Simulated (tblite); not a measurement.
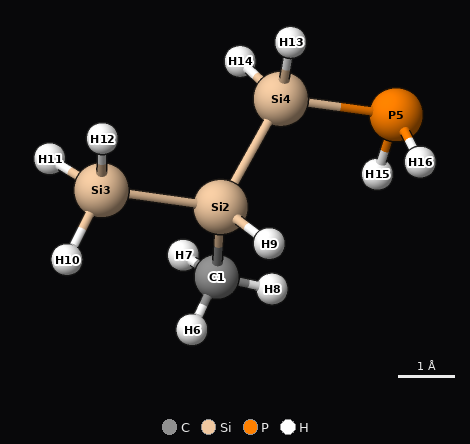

Fig. 1: The starting structure (ball-and-stick view, seen at a tilt; atoms are numbered from 1 in the order of the input).

# CH11PSi3: molecular dynamics (part 1 of 2)

System: CH11PSi3, SMILES C[SiH]([SiH3])[SiH2]P.
Method: GFN1-xTB, R-SCC (tblite 0.8.0).

The geometry comes from this level: GFN2-xTB.

## Input file (xtb_job.py)
```python
import json
import numpy as np
from ase.io import read
from tblite.ase import TBLite
from ase.units import kcal, mol as mol_
from ase.units import Debye
from ase import units
from ase.md.velocitydistribution import MaxwellBoltzmannDistribution, Stationary, ZeroRotation
from ase.md.verlet import VelocityVerlet

molecule = read("geom.xyz")
start = molecule.get_positions()

molecule.calc = TBLite(method="GFN1-xTB", charge=0, verbosity=0)
MaxwellBoltzmannDistribution(molecule, temperature_K=300, rng=np.random.default_rng(351))
Stationary(molecule)
ZeroRotation(molecule)
dyn = VelocityVerlet(molecule, timestep=0.1 * units.fs, trajectory="md.traj", logfile="-", loginterval=30)
dyn.run(600)
print(f"Potential energy: {molecule.get_potential_energy() / (kcal / mol_):.6f} kcal/mol")
print(f"Dipole: {np.linalg.norm(molecule.get_dipole_moment()) / Debye:.4f} D")
print("Charges:", np.round(molecule.get_charges(), 4))
print("Final positions (angstrom):")
for a in molecule:
    print(f"{a.symbol:<2} {a.x:12.6f} {a.y:12.6f} {a.z:12.6f}")
json.dump(dict(energy=molecule.get_potential_energy(), forces=molecule.get_forces().tolist(), dipole=molecule.get_dipole_moment().tolist(), charges=molecule.get_charges().tolist(),
               symbols=molecule.get_chemical_symbols(), start=start.tolist(), final=molecule.positions.tolist()), open("results.json", "w"))
```

## File geom.xyz
```
16

C      0.288910     1.588540    -0.909420
Si     0.543770     0.157110     0.332900
Si     2.506620    -0.978660    -0.176850
Si    -1.412980    -1.130740     0.355320
P     -3.305400    -0.040600     0.864160
H      1.143540     2.258780    -0.931470
H      0.145620     1.211260    -1.918530
H     -0.585050     2.184550    -0.658710
H      0.682970     0.830320     1.646850
H      3.696790    -0.124140    -0.165180
H      2.456340    -1.588170    -1.507850
H      2.760430    -2.061530     0.775000
H     -1.357090    -2.226000     1.333510
H     -1.708050    -1.755150    -0.942670
H     -3.091000     1.003310    -0.015730
H     -2.765420     0.671100     1.918680
```

Launch command:
```bash
python xtb_job.py
```

## The program's output
```
Time[ps]      Etot[eV]     Epot[eV]     Ekin[eV]    T[K]
0.0000        -441.0274    -441.5525       0.5251   253.9
0.0030        -441.0273    -441.3643       0.3370   162.9
0.0060        -441.0274    -441.3550       0.3276   158.4
0.0090        -441.0274    -441.3019       0.2745   132.7
0.0120        -441.0273    -441.1893       0.1619    78.3
0.0150        -441.0274    -441.3102       0.2828   136.7
0.0180        -441.0273    -441.2647       0.2374   114.8
0.0210        -441.0274    -441.3458       0.3185   154.0
0.0240        -441.0274    -441.4093       0.3820   184.7
0.0270        -441.0274    -441.3601       0.3328   160.9
0.0300        -441.0274    -441.3860       0.3586   173.4
0.0330        -441.0274    -441.3692       0.3418   165.3
0.0360        -441.0274    -441.2891       0.2617   126.5
0.0390        -441.0274    -441.3293       0.3019   146.0
0.0420        -441.0274    -441.3378       0.3104   150.1
0.0450        -441.0274    -441.3369       0.3096   149.7
0.0480        -441.0274    -441.3408       0.3134   151.5
0.0510        -441.0274    -441.2999       0.2726   131.8
0.0540        -441.0274    -441.3114       0.2840   137.3
0.0570        -441.0274    -441.4127       0.3853   186.3
0.0600        -441.0274    -441.3374       0.3100   149.9
Potential energy: -10177.481330 kcal/mol
Dipole: 2.6170 D
Charges: [-0.199   0.1126  0.1672  0.1225 -0.0621  0.0555  0.0515  0.0501 -0.0671
 -0.069  -0.0625 -0.0756 -0.0642 -0.0624  0.0527  0.0499]
Final positions (angstrom):
C      0.183600     1.644535    -0.843890
Si     0.609512     0.155589     0.369002
Si     2.605626    -1.034763    -0.257558
Si    -1.430533    -1.104773     0.471980
P     -3.398062    -0.038475     0.783530
H      0.958331     2.398945    -1.034537
H     -0.116203     1.358582    -1.842802
H     -0.657557     2.200506    -0.384641
H      0.897503     0.995266     1.613501
H      3.877684    -0.289198    -0.108789
H      2.690355    -1.613756    -1.561897
H      2.908709    -2.241385     0.564390
H     -1.237006    -2.234331     1.375041
H     -1.658857    -1.775532    -0.733801
H     -3.358157     0.821315    -0.290058
H     -2.924742     0.933413     1.626687
```

## Trajectory as extended XYZ (Å, eV, eV/Å), 21 frames, from step=0 to step=600
```
16
Properties=species:S:1:pos:R:3:forces:R:3 step=0 time_fs=0.0 energy=-441.55252 temperature=253.9
C     0.2889    1.5885   -0.9094    0.0430  -0.2266   0.2873
Si    0.5438    0.1571    0.3329   -0.0212  -0.2004   0.1666
Si    2.5066   -0.9787   -0.1769   -0.0457   0.1277   0.1016
Si   -1.4130   -1.1307    0.3553   -0.4438   0.2525   0.2129
P    -3.3054   -0.0406    0.8642    0.0872  -0.4241  -0.0865
H     1.1435    2.2588   -0.9315    0.1785   0.2696  -0.1139
H     0.1456    1.2113   -1.9185   -0.0488   0.0377  -0.3342
H    -0.5850    2.1846   -0.6587   -0.2047   0.2449  -0.0541
H     0.6830    0.8303    1.6468   -0.0204  -0.0736  -0.0959
H     3.6968   -0.1241   -0.1652    0.0531  -0.1535  -0.0386
H     2.4563   -1.5882   -1.5078    0.1155  -0.0344   0.0779
H     2.7604   -2.0615    0.7750    0.1383  -0.0202  -0.1239
H    -1.3571   -2.2260    1.3335    0.0271  -0.0817  -0.1809
H    -1.7081   -1.7551   -0.9427    0.1254  -0.1156   0.1181
H    -3.0910    1.0033   -0.0157   -0.0365   0.2468  -0.2375
H    -2.7654    0.6711    1.9187    0.0529   0.1511   0.3011
16
Properties=species:S:1:pos:R:3:forces:R:3 step=30 time_fs=3.0 energy=-441.36430 temperature=162.9
C     0.2892    1.5851   -0.9086   -0.4352   0.2048   1.0055
Si    0.5495    0.1418    0.3396   -0.0843  -0.0820  -0.7871
Si    2.5007   -0.9750   -0.1770   -0.2738   0.0104  -0.7767
Si   -1.4088   -1.1161    0.3603   -0.7215  -0.5813  -0.5024
P    -3.3027   -0.0434    0.8578   -0.2719  -0.9560  -0.2282
H     1.1167    2.2980   -0.9189    0.0090   0.0465  -0.2245
H     0.0860    1.2294   -1.8972    0.0563  -0.0777  -0.8927
H    -0.6161    2.1512   -0.6137    0.2611   0.0232  -0.1152
H     0.7204    0.8843    1.5511    0.0148   0.2173   0.7535
H     3.6819   -0.1407   -0.1641    0.3099   0.0278  -0.0336
H     2.4449   -1.5803   -1.5555    0.1426   0.1610   0.6663
H     2.7064   -2.0218    0.7819    0.2985  -0.4803   0.1514
H    -1.2888   -2.2439    1.3185   -0.0880   0.1225  -0.2481
H    -1.7851   -1.8236   -0.9659    0.4780   0.4205   0.9145
H    -3.1097    1.0013    0.0089   -0.0023   0.4902  -0.7047
H    -2.7747    0.6929    1.8557    0.3067   0.4531   1.0220
16
Properties=species:S:1:pos:R:3:forces:R:3 step=60 time_fs=6.0 energy=-441.35497 temperature=158.4
C     0.2865    1.5827   -0.9020   -0.6511   0.0364  -0.2918
Si    0.5550    0.1264    0.3441   -0.0695   0.5256  -0.7601
Si    2.4940   -0.9713   -0.1793   -0.0067  -0.1530  -0.5582
Si   -1.4067   -1.1032    0.3639   -0.6958  -0.7936  -0.5020
P    -3.3006   -0.0483    0.8509    0.0599   0.3147   0.1795
H     1.0902    2.3402   -0.9249   -0.2280  -0.3112  -0.2262
H     0.0339    1.2456   -1.9363    0.4340   0.3271   0.4476
H    -0.6283    2.1218   -0.5780    0.2778   0.0263  -0.1053
H     0.7582    0.9528    1.5122   -0.0459  -0.0028   0.6195
H     3.6913   -0.1564   -0.1656    0.2579   0.0203  -0.0010
H     2.4454   -1.5607   -1.5511    0.1218   0.0524   0.5269
H     2.6770   -2.0190    0.7984    0.3120  -0.3818   0.0073
H    -1.2279   -2.2526    1.2838   -0.1692   0.1471  -0.0972
H    -1.8230   -1.8590   -0.9173    0.5488   0.5080   0.7482
H    -3.1293    1.0340   -0.0196   -0.0556  -0.1712  -0.2383
H    -2.7631    0.7460    1.8681   -0.0901  -0.1444   0.2510
16
Properties=species:S:1:pos:R:3:forces:R:3 step=90 time_fs=9.0 energy=-441.30187 temperature=132.7
C     0.2794    1.5805   -0.8968   -0.4740  -0.2313  -0.7015
Si    0.5603    0.1127    0.3464   -0.0100   1.3945  -0.1862
Si    2.4875   -0.9681   -0.1831    0.6182  -0.2284   0.4929
Si   -1.4067   -1.0925    0.3661   -0.3525  -0.3363   0.2002
P    -3.2984   -0.0524    0.8445    0.2338   1.3144   0.5052
H     1.0483    2.3595   -0.9491    0.0719  -0.1905  -0.0679
H     0.0158    1.2852   -1.9468    0.3904   0.1712   0.6229
H    -0.6205    2.0964   -0.5502   -0.1824   0.2396   0.0503
H     0.7915    1.0185    1.5231   -0.1855  -0.5588  -0.0301
H     3.7210   -0.1714   -0.1672   -0.0524  -0.1246   0.0425
H     2.4562   -1.5385   -1.5063    0.0697  -0.2968  -0.2520
H     2.6738   -2.0466    0.8138    0.2303   0.0495  -0.3618
H    -1.1810   -2.2497    1.2420   -0.1837   0.0219   0.2236
H    -1.8162   -1.8545   -0.8107    0.2683   0.0587  -0.3144
H    -3.1532    1.0536   -0.0687   -0.0423  -0.6730   0.2626
H    -2.7583    0.7882    1.9032   -0.3999  -0.6099  -0.4865
16
Properties=species:S:1:pos:R:3:forces:R:3 step=120 time_fs=12.0 energy=-441.18925 temperature=78.3
C     0.2688    1.5770   -0.8956   -0.2872   0.0756   0.4250
Si    0.5655    0.1032    0.3481   -0.0667   1.8326   0.0298
Si    2.4827   -0.9655   -0.1855    1.0703  -0.3085   0.9771
Si   -1.4078   -1.0828    0.3691    0.0883   0.2442   1.1129
P    -3.2956   -0.0532    0.8394   -0.0099   1.0367   0.5393
H     1.0131    2.3635   -0.9785    0.4085   0.0604   0.1861
H     0.0275    1.3363   -1.9153   -0.1353  -0.3900  -0.6414
H    -0.6245    2.0894   -0.5196   -0.1673   0.1737   0.0106
H     0.8095    1.0389    1.5344   -0.2358  -0.7690  -0.2866
H     3.7471   -0.1962   -0.1653   -0.2353  -0.1553   0.0556
H     2.4730   -1.5407   -1.4810    0.0255  -0.4623  -0.7089
H     2.6904   -2.0719    0.8003    0.1442   0.2387  -0.4536
H    -1.1498   -2.2446    1.2188   -0.1824  -0.0402   0.4476
H    -1.7875   -1.8473   -0.7333   -0.1196  -0.5765  -1.4803
H    -3.1802    1.0202   -0.0988    0.0312  -0.4986   0.2714
H    -2.7851    0.7823    1.9019   -0.3286  -0.4617  -0.4848
16
Properties=species:S:1:pos:R:3:forces:R:3 step=150 time_fs=15.0 energy=-441.31019 temperature=136.7
C     0.2560    1.5742   -0.8922   -0.2226   0.5495   0.3621
Si    0.5705    0.0992    0.3497   -0.2444   1.6688  -0.2920
Si    2.4813   -0.9640   -0.1852    1.1178  -0.6707   0.0565
Si   -1.4087   -1.0728    0.3750   -0.0147  -0.5356   0.4338
P    -3.2929   -0.0514    0.8357   -0.5661  -0.4066   0.2306
H     1.0082    2.3685   -0.9925    0.1671  -0.1660   0.3542
H     0.0308    1.3582   -1.9266   -0.2686  -0.4277  -0.4046
H    -0.6401    2.0959   -0.4898    0.1973  -0.0633  -0.2464
H     0.8081    0.9965    1.5250   -0.1578  -0.4918  -0.0106
H     3.7553   -0.2330   -0.1590   -0.1165   0.0044   0.0204
H     2.4921   -1.5781   -1.5076   -0.0171  -0.0802  -0.0583
H     2.7197   -2.0796    0.7503    0.0944   0.0319  -0.1816
H    -1.1349   -2.2412    1.2315   -0.2487   0.0970   0.3284
H    -1.7638   -1.8793   -0.7662    0.0934  -0.0197  -0.6488
H    -3.2046    0.9481   -0.1093    0.1065   0.2324  -0.2134
H    -2.8377    0.7412    1.8644    0.0802   0.2777   0.2698
16
Properties=species:S:1:pos:R:3:forces:R:3 step=180 time_fs=18.0 energy=-441.26471 temperature=114.8
C     0.2418    1.5749   -0.8869   -0.0188   0.3272  -0.7310
Si    0.5747    0.1002    0.3503   -0.4755   1.0501  -0.9700
Si    2.4831   -0.9646   -0.1848    0.9065  -0.8989  -0.9015
Si   -1.4097   -1.0644    0.3822   -0.0884  -1.4072  -0.4325
P    -3.2918   -0.0506    0.8327   -0.9392  -1.3506  -0.1113
H     1.0177    2.3600   -0.9779   -0.0886  -0.3211   0.2692
H     0.0139    1.3461   -1.9647   -0.0034  -0.0841   0.8823
H    -0.6426    2.0994   -0.4794    0.0749   0.0018  -0.2705
H     0.7939    0.9143    1.5176    0.0057   0.1034   0.6415
H     3.7546   -0.2688   -0.1511    0.1486   0.2362  -0.0290
H     2.5096   -1.6226   -1.5403   -0.0656   0.3173   0.5273
H     2.7574   -2.0859    0.6858    0.0694  -0.3297   0.2151
H    -1.1415   -2.2296    1.2714   -0.3168   0.2340   0.0661
H    -1.7326   -1.9129   -0.8537    0.3045   0.6580   0.5356
H    -3.2201    0.8940   -0.1367    0.1294   0.6561  -0.4536
H    -2.8840    0.7229    1.8490    0.3574   0.8075   0.7622
16
Properties=species:S:1:pos:R:3:forces:R:3 step=210 time_fs=21.0 energy=-441.34582 temperature=154.0
C     0.2275    1.5778   -0.8858    0.2335  -0.1931  -0.2187
Si    0.5774    0.1045    0.3481   -0.5617   0.7297  -0.9897
Si    2.4879   -0.9678   -0.1870    0.8979  -0.9855  -0.8821
Si   -1.4109   -1.0601    0.3883    0.0823  -1.4475  -0.6249
P    -3.2931   -0.0530    0.8296   -0.7302  -0.2476   0.1010
H     1.0232    2.3276   -0.9412    0.0860  -0.0044   0.0253
H    -0.0050    1.3243   -1.9402    0.0455  -0.0383   0.4589
H    -0.6407    2.1044   -0.4904   -0.2783   0.2296  -0.0650
H     0.7793    0.8378    1.5611    0.0640   0.2784   0.6914
H     3.7648   -0.2856   -0.1454    0.1637   0.2924  -0.0529
H     2.5216   -1.6422   -1.5326   -0.0922   0.3905   0.4356
H     2.8004   -2.1171    0.6373   -0.0268  -0.2627   0.2953
H    -1.1746   -2.1993    1.3181   -0.2999   0.1755  -0.0659
H    -1.6772   -1.8944   -0.9012    0.2273   0.7149   0.8854
H    -3.2250    0.8889   -0.1958    0.0963   0.1798   0.1837
H    -2.9043    0.7645    1.8869    0.0925   0.1883  -0.1775
16
Properties=species:S:1:pos:R:3:forces:R:3 step=240 time_fs=24.0 energy=-441.40934 temperature=184.7
C     0.2146    1.5797   -0.8855    0.1966  -0.0035   1.3615
Si    0.5785    0.1113    0.3431   -0.4589   0.8134  -0.0144
Si    2.4954   -0.9741   -0.1916    1.1363  -0.8606   0.0083
Si   -1.4119   -1.0601    0.3926    0.3158  -0.7462  -0.1314
P    -3.2965   -0.0562    0.8267   -0.5337   0.7867   0.2176
H     1.0351    2.2940   -0.9023    0.1428   0.2125  -0.2115
H    -0.0216    1.2969   -1.8849   -0.0775  -0.2505  -0.9182
H    -0.6579    2.1264   -0.5087   -0.0454   0.1267  -0.0439
H     0.7691    0.7813    1.6568   -0.0064  -0.0384  -0.1722
H     3.7867   -0.2788   -0.1441   -0.1172   0.1344  -0.0489
H     2.5259   -1.6307   -1.4919   -0.0851   0.1216  -0.2667
H     2.8407   -2.1679    0.6122   -0.1833   0.2024   0.1046
H    -1.2330   -2.1551    1.3604   -0.2003  -0.0577  -0.0274
H    -1.6035   -1.8184   -0.8788   -0.0275   0.1997   0.3315
H    -3.2217    0.9002   -0.2407    0.0374  -0.2493   0.6629
H    -2.9156    0.8232    1.9125   -0.0937  -0.3911  -0.8518
16
Properties=species:S:1:pos:R:3:forces:R:3 step=270 time_fs=27.0 energy=-441.36012 temperature=160.9
C     0.2030    1.5816   -0.8769   -0.0154   0.1435   0.7441
Si    0.5782    0.1204    0.3379   -0.3145   0.6345   0.7701
Si    2.5065   -0.9830   -0.1962    1.1244  -0.5151   0.7182
Si   -1.4118   -1.0623    0.3967    0.4673   0.2845   1.0705
P    -3.3015   -0.0574    0.8243   -0.4992   0.7714   0.1010
H     1.0559    2.2755   -0.8811   -0.2071   0.0417  -0.3799
H    -0.0411    1.2529   -1.8892    0.2224   0.0978  -0.1162
H    -0.6781    2.1585   -0.5314    0.3078  -0.0909  -0.1174
H     0.7590    0.7234    1.7399   -0.0210  -0.1477  -0.7798
H     3.7993   -0.2604   -0.1470   -0.3002  -0.0165  -0.0407
H     2.5231   -1.6089   -1.4738   -0.0595  -0.1482  -0.8525
H     2.8659   -2.2029    0.5967   -0.2542   0.4647  -0.0074
H    -1.3085   -2.1158    1.4003   -0.0704  -0.2633   0.0086
H    -1.5325   -1.7284   -0.8342   -0.3082  -0.6791  -0.9650
H    -3.2153    0.8935   -0.2334   -0.0359  -0.1927   0.4726
H    -2.9333    0.8525    1.8712   -0.0365  -0.3844  -0.6262
```

Run time: the tblite run behind this (16 atoms in its input) needed 6 s on one thread of Arm Neoverse V1. The host was shared, so the time is rough.
